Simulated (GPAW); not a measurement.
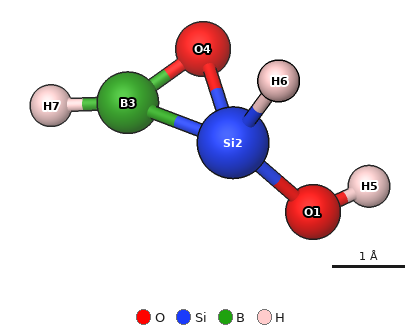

Figure 1. The structure as given in the input (ball-and-stick view, seen at a tilt; atoms are numbered from 1 in the order of the input). Bond lengths as drawn: B–H 1.16 Å, B–O 1.30 Å, B–Si 1.89 Å, H–O 0.96 Å, H–Si 1.46 Å and O–Si 1.63 to 1.86 Å.

**Run report: BSiH3O2, calculation of the molecule and its ions**

The run: calculation of the molecule and its ions of BSiH3O2, SMILES O[SiH]1BO1. Method and program: PBE/real-space grid, scalar-relativistic datasets (GPAW 26.7.0).

The geometry comes from this level: GFN2-xTB.

**The input (molecule_ipea.py)**
```python
import numpy as np
from ase import Atoms
from ase.units import Bohr
from gpaw import GPAW

# Structure
positions_bohr = np.array(
              [[ -1.848927,   1.683576,  -2.067134],
               [  0.243491,   1.309958,   0.152161],
               [  2.097142,  -1.736318,   0.218868],
               [ -0.099494,  -1.988710,   1.302154],
               [ -3.580596,   1.212599,  -1.828669],
               [ -0.573872,   2.607841,   2.437879],
               [  3.762256,  -3.088946,  -0.215259]])
atoms = Atoms("OSiBOHHH", positions=positions_bohr * Bohr)
atoms.center(vacuum=4.5)

energies = {}
for name, charge, unpaired in [("neutral", 0, 0), ("oxidised", 1, 1)]:
    atoms.set_initial_magnetic_moments([unpaired / len(atoms)] * len(atoms))
    calculator = GPAW(mode="fd",
                      h=0.18,
                      xc="PBE",
                      charge=charge,
                      occupations={"name": "fermi-dirac", "width": 0.0, "fixmagmom": unpaired > 0},
                      maxiter=100,
                      symmetry="off",
                      txt=f'{name}.txt')
    atoms.calc = calculator
    energies[name] = atoms.get_potential_energy()
    print(f'{name:10} {energies[name]:12.5f} eV')

ip = energies["oxidised"] - energies["neutral"]
print(f"Vertical IP: {ip:.3f} eV")
```

Command:
```bash
python3 molecule_ipea.py
```

**What the program printed**
```
neutral       -37.06035 eV
oxidised      -27.70330 eV
Vertical IP: 9.357 eV
```

**Key numbers**

| quantity | value |
| --- | --- |
| outcome | converged |
| ionisation energy | 9.36 eV |
| hardware | 1 thread of Intel Xeon (Granite Rapids), 12 GiB of memory available, shared host |
| wall time | 76 s |
| peak memory | 1.1 GiB |
